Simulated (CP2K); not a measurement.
# C2H2FSi (SMILES C#C[SiH]F) at GFN1-xTB

Aim: the vertical doublet–quartet gap of C2H2FSi at GFN1-xTB, from 2 runs. 

The results are computed with CP2K 2026.2.

4 further runs of the same task are left out: 1 that didn't finish, 3 set aside as unsound or not needed. Runs told in other sessions of the task aren't counted.

### 1 The structure to begin with

The species is C2H2FSi (6 atoms), meant as a doublet with charge 0. As SMILES, `C#C[SiH]F`. The coordinates come from a PBE0-D4/def2-TZVP relaxation.

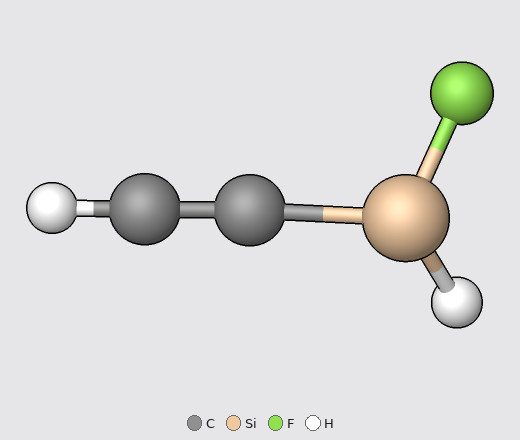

Viewed from a chosen angle; carbon grey, silicon light orange, fluorine green, hydrogen white.

### 2 The energy at GFN1-xTB

molecule.xyz reads:

```xyz
6

C      0.118100    -0.680000    -1.605700
C      0.120400    -0.213700    -0.490100
Si     0.338300     0.466700     1.168800
F     -0.478000    -0.412300     2.226800
H      0.100300    -1.089200    -2.590300
H     -0.157100     1.864400     1.244300
```

qs.inp reads:

```
&GLOBAL
   PROJECT qs
   RUN_TYPE ENERGY
   PRINT_LEVEL MEDIUM
&END GLOBAL

&FORCE_EVAL
   METHOD QS
   &DFT
      MULTIPLICITY 2
      UNRESTRICTED_KOHN_SHAM T
      # Quickstep
      &QS
         METHOD XTB
         EPS_DEFAULT 1.0E-10
         &XTB
            GFN_TYPE 1
            CHECK_ATOMIC_CHARGES F
         &END XTB
      &END QS
      # cluster boundary conditions
      &POISSON
         PERIODIC NONE
         POISSON_SOLVER ANALYTIC
      &END POISSON
      # self-consistent field
      &SCF
         SCF_GUESS ATOMIC
         EPS_SCF 1.0E-06
         MAX_SCF 40
         &OT
            MINIMIZER DIIS
            PRECONDITIONER FULL_ALL
         &END OT
         &OUTER_SCF
            EPS_SCF 1.0E-06
            MAX_SCF 5
         &END OUTER_SCF
      &END SCF
      # extra output
      &PRINT
         &MOMENTS
            PERIODIC F
            REFERENCE COM
            MAX_MOMENT 1
         &END MOMENTS
         &MO_CUBES
            NLUMO 3
            NHOMO -1
            WRITE_CUBE F
         &END MO_CUBES
         &HIRSHFELD OFF
         &END HIRSHFELD
      &END PRINT
   &END DFT
   &SUBSYS
      # vacuum box
      &CELL
         ABC 8.8 11 12.8
         PERIODIC NONE
      &END CELL
      &TOPOLOGY
         COORD_FILE_NAME molecule.xyz
         COORD_FILE_FORMAT XYZ
         &CENTER_COORDINATES
         &END CENTER_COORDINATES
      &END TOPOLOGY
   &END SUBSYS
&END FORCE_EVAL
```

Command:

```console
OMP_NUM_THREADS=1 cp2k.psmp -i qs.inp -o qs.out
```

Output:

```text
CP2K| version string:                                       CP2K version 2026.2
 CP2K| Input file name                                                    qs.inp

 GLOBAL| Basis set file name                                           BASIS_SET
 GLOBAL| Potential file name                                           POTENTIAL
 GLOBAL| Coordinate file name                                       molecule.xyz
 GLOBAL| Method name                                                        CP2K
 GLOBAL| Project name                                                         qs
 GLOBAL| Run type                                                         ENERGY
 GLOBAL| FFT library                                                       FFTW3
 GLOBAL| Diagonalization library                                       ScaLAPACK
 GLOBAL| Global print level                                               MEDIUM
 GLOBAL| Total number of message passing processes                             1
 GLOBAL| Number of threads for this process                                    1
 GLOBAL| CPU model name                                                  UNKNOWN

 CELL| Volume [angstrom^3]:                                          1239.040000
 CELL| Vector a [angstrom]:       8.800     0.000     0.000   |a| =     8.800000
 CELL| Vector b [angstrom]:       0.000    11.000     0.000   |b| =    11.000000
 CELL| Vector c [angstrom]:       0.000     0.000    12.800   |c| =    12.800000
 CELL| Angle (b,c), alpha [degree]:                                    90.000000
 CELL| Angle (a,c), beta  [degree]:                                    90.000000
 CELL| Angle (a,b), gamma [degree]:                                    90.000000
 CELL| Numerically orthorhombic:                                             YES
 CELL| Periodicity                                                          NONE

 GENERATE|  Preliminary Number of Bonds generated:                             0
 GENERATE|  Achieved consistency in connectivity generation.

 xTB| Parameter file                                             xTB1_parameters
 xTB| Basis expansion STO-NG                                                   6
 xTB| Basis expansion STO-NG for Hydrogen                                      4
 xTB| Repulsive pair potential accuracy                               0.1000E-09
 xTB| Repulsive enhancement factor                                      0.000000
 xTB| Halogen interaction potential                                            T
 xTB| Halogen interaction potential cutoff radius                         20.000
 xTB| Nonbonded interactions                                                   F
 xTB| vdW potential type:                                              DFTD3(BJ)
 xTB| D3 Dispersion: Parameter                                         dftd3.dat
 xTB| Huckel constants ks kp kd                        1.850     2.250     2.000
 xTB| Huckel constants ksp k2sh                                  2.080     2.850
 xTB| Mataga-Nishimoto exponent                                            2.000
 xTB| Repulsion potential exponent                                         1.500
 xTB| Coordination number scaling kcn(s) kcn(p) kc     0.006    -0.003    -0.005
 xTB| Electronegativity scaling                                           -0.007
 xTB| Halogen potential scaling kxr kx2                          1.300     0.440
 xTB| SCC mixer:                                                       AUTO
 xTB| tblite accuracy:                                                 1.000E+00
 xTB| tblite SCC mixer damping:                                            0.400
 xTB| tblite SCC mixer iterations:                                           250
 xTB| tblite SCC mixer memory:                                               250
 xTB| tblite SCC mixer solver:                                         GVD
 xTB| tblite SCC mixer omega0:                                         1.000E-02
 xTB| tblite SCC mixer min weight:                                     1.000E+00
 xTB| tblite SCC mixer max weight:                                     1.000E+05
 xTB| tblite SCC mixer weight factor:                                  1.000E-02

 vdW POTENTIAL|                                                   Pair Potential
 vdW POTENTIAL|          DFT-D3 (Version 3.1)
 vdW POTENTIAL|          Potential Form: S. Grimme et al, JCP 132: 154104 (2010)
 vdW POTENTIAL|          BJ Damping: S. Grimme et al, JCC 32: 1456 (2011)
 vdW POTENTIAL|          Cutoff Radius [Bohr]:                             15.00
 vdW POTENTIAL|          s6 Scaling Factor:                               1.0000
 vdW POTENTIAL|          a1 Damping Factor:                               0.6300
 vdW POTENTIAL|          s8 Scaling Factor:                               2.4000
 vdW POTENTIAL|          a2 Damping Factor:                               5.0000
 vdW POTENTIAL|          Cutoff for CN calculation:                   0.1000E-05

 ATOMIC KIND INFORMATION

  1. Atomic kind: C                                     Number of atoms:       2

     Orbital Basis Set                                             Carbon_STO-6G

       Number of orbital shell sets:                                           2
       Number of orbital shells:                                               2
       Number of primitive Cartesian functions:                               12
       Number of Cartesian basis functions:                                    4
       Number of spherical basis functions:                                    4
       Norm type:                                                              2

[... 117 lines left out ...]
 Number of electrons:                                                         10
 Number of occupied orbitals:                                                 10
 Number of molecular orbitals:                                                10

 Number of orbital functions:                                                 25
 Number of independent orbital functions:                                     25

 SCF WAVEFUNCTION OPTIMIZATION

  ----------------------------------- OT ---------------------------------------
  Minimizer      : DIIS                : direct inversion
                                         in the iterative subspace
                                         using   7 DIIS vectors
                                         safer DIIS on
  Preconditioner : FULL_ALL            : diagonalization, state selective
  Precond_solver : DEFAULT
  stepsize       :    0.15000000                  energy_gap     :    0.08000000
  eps_taylor     :   0.10000E-15                  max_taylor     :             4
  ----------------------------------- OT ---------------------------------------

  Step     Update method      Time    Convergence         Total energy    Change
  ------------------------------------------------------------------------------
     1 OT DIIS     0.15E+00    0.0     0.03191058       -12.1931808760 -1.22E+01
     2 OT DIIS     0.15E+00    0.0     0.00586282       -12.2309106682 -3.77E-02
     3 OT DIIS     0.15E+00    0.0     0.00182419       -12.2321399537 -1.23E-03
[... 7 lines of this table left out ...]
    11 OT DIIS     0.15E+00    0.0     0.00000049       -12.2323826142 -1.40E-10

  *** SCF run converged in    11 steps ***

  Core Hamiltonian energy:                                    -12.40486841078993
  Repulsive potential energy:                                   0.16257604113231
  Electronic energy:                                            0.01035751210995
  DFTB3 3rd order energy:                                       0.00114546264898
  Dispersion energy:                                           -0.00159321934408
  Correction for halogen bonding:                               0.00000000000000

  Total energy:                                               -12.23238261424276

  outer SCF iter =    1 RMS gradient =   0.49E-06 energy =        -12.2323826142
  outer SCF loop converged in   1 iterations or   11 steps

 MULLIKEN POPULATION ANALYSIS

 # Atom  Element  Kind  Atomic population (alpha,beta)   Net charge  Spin moment
      1   C          1           2.059500     1.977497    -0.036997     0.082002
      2   C          1           2.071561     2.013821    -0.085382     0.057740
      3   Si         2           2.214450     1.455694     0.329857     0.758756
      4   F          3           3.626321     3.600163    -0.226483     0.026158
      5   H          4           0.472790     0.471032     0.056178     0.001758
      6   H          4           0.555379     0.481793    -0.037172     0.073586
 # Total charge and spin        11.000000    10.000000     0.000000

 TB_DIPOLE| Dipole type                                             non-periodic
 TB_DIPOLE| Ref. Point [Bohr]       8.53020021       9.54013500      13.69379596
 TB_DIPOLE| Moment [a.u.]           0.40945548       0.30279876      -0.39554860
 TB_DIPOLE| Moment [Debye]          1.04073192       0.76963760      -1.00538417
 TB_DIPOLE| Derivative [a.u.]       0.00000000       0.00000000       0.00000000

 -------------------------------------------------------------------------------
 ----                             MULTIGRID INFO                            ----
 -------------------------------------------------------------------------------
 total grid count     :          3422              cutoff [a.u.]            1.00

 PW_GRID| Information for grid number                                          2
 PW_GRID| Cutoff [a.u.]                                                      1.0
 PW_GRID| spherical cutoff:                                                   NO
 PW_GRID|   Bounds   1             -4       3                Points:           8
 PW_GRID|   Bounds   2             -4       4                Points:           9
 PW_GRID|   Bounds   3             -6       5                Points:          12
 PW_GRID| Volume element (a.u.^3)   9.678         Volume (a.u.^3)      8361.4565
 PW_GRID| Grid span                                                    FULLSPACE

 POISSON| Solver                                                        ANALYTIC
 POISSON| Periodicity                                                       NONE

  Eigenvalues of the occupied subspace spin            1
 ---------------------------------------------
      -0.83888526     -0.62985720     -0.60432796     -0.56644759
      -0.55009183     -0.54938510     -0.52813080     -0.47319179
      -0.46420410     -0.46207575     -0.32649631
 Fermi Energy [eV] :   -8.884416

  Eigenvalues of the occupied subspace spin            2
 ---------------------------------------------
      -0.83888526     -0.62985720     -0.60432796     -0.56644759
      -0.55009183     -0.54938510     -0.52813080     -0.47319179
      -0.46420410     -0.46207575
 Fermi Energy [eV] :  -12.573721

 ENERGY| Total FORCE_EVAL ( QS ) energy [hartree]            -12.232382614242765

 MEMORY| Estimated peak process memory [MiB]                                 153

 -------------------------------------------------------------------------------
 ----                             MULTIGRID INFO                            ----
 -------------------------------------------------------------------------------
 total grid count     :          6554              cutoff [a.u.]            1.00

 -------------------------------------------------------------------------------
 -                                                                             -
 -                                T I M I N G                                  -
 -                                                                             -
 -------------------------------------------------------------------------------
 SUBROUTINE                       CALLS  ASD         SELF TIME        TOTAL TIME
                                MAXIMUM       AVERAGE  MAXIMUM  AVERAGE  MAXIMUM
 CP2K                                 1  1.0    0.004    0.004    0.301    0.301
 qs_energies                          1  2.0    0.000    0.000    0.219    0.219
 scf_env_do_scf                       1  3.0    0.000    0.000    0.211    0.211
 scf_env_do_scf_inner_loop           11  4.0    0.001    0.001    0.201    0.201
 qs_scf_new_mos                      11  5.0    0.000    0.000    0.192    0.192
 qs_scf_loop_do_ot                   11  6.0    0.000    0.000    0.192    0.192
 ot_scf_mini                         11  7.0    0.000    0.000    0.185    0.185
 dbcsr_multiply_generic             662 10.3    0.011    0.011    0.174    0.174
 ot_mini                             11  8.0    0.000    0.000    0.135    0.135
 qs_ot_get_derivative                22  9.0    0.000    0.000    0.114    0.114
 qs_ot_get_derivative_taylor         22 10.0    0.001    0.001    0.094    0.094
 qs_init_subsys                       1  2.0    0.002    0.002    0.076    0.076
 make_m2s                          1324 11.3    0.005    0.005    0.073    0.073
 qs_dispersion_pairpot_init           1  3.0    0.067    0.067    0.067    0.067
 multiply_cannon                    662 11.3    0.030    0.030    0.050    0.050
 -------------------------------------------------------------------------------

 -------------------------------------------------------------------------------
```

Wall time 0.54 s (1 thread of Arm Neoverse V1, shared host).

(Part 1 of 2 ends here.)
